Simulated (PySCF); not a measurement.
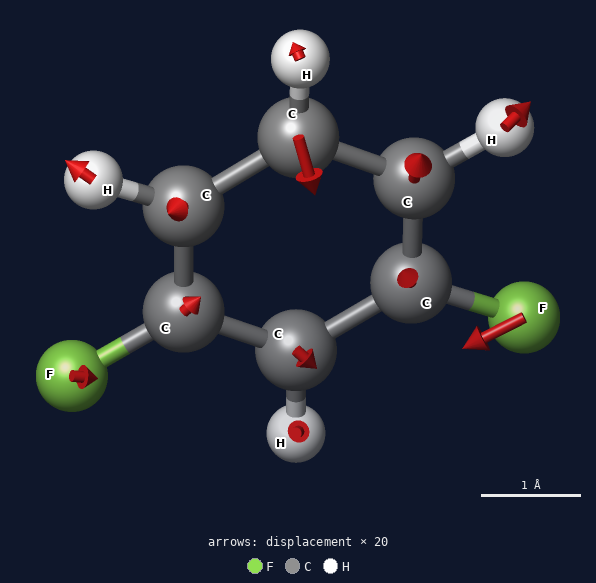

This is a relaxation of C6H4F2. The starting structure is drawn; red arrows show the displacements, 20 times their true length. The two geometries are superimposed by the best rigid fit.

The picture is a ball-and-stick view, seen from a free direction.

The start comes from GFN2-xTB. Its atoms were then displaced at random by about 0.01 Å.

Computed with PBE0-D3(BJ)/def2-TZVP geometry optimisation, gas phase in PySCF. 

### What happened in the run?

Over 8 geometry steps the energy falls by 2.44 kcal/mol. The largest move after the best rigid fit is that of an F atom, 0.036 Å. By element the largest moves are F 0.036 Å, C 0.034 Å, H 0.021 Å. Among the contacts that change: C–H 1.045 → 1.083 Å, C–C 1.421 → 1.387 Å, C–C 1.371 → 1.382 Å, C–F 1.347 → 1.336 Å. Bond angles that change, for instance: C–C–C 117.5° → 121.1°, C–C–H 118.7° → 122.0°, F–C–C 121.0° → 118.4°. The run took 3.7 min on 2 threads of Intel(R) Xeon(R) Platinum 8259CL CPU @ 2.50GHz (shared host).
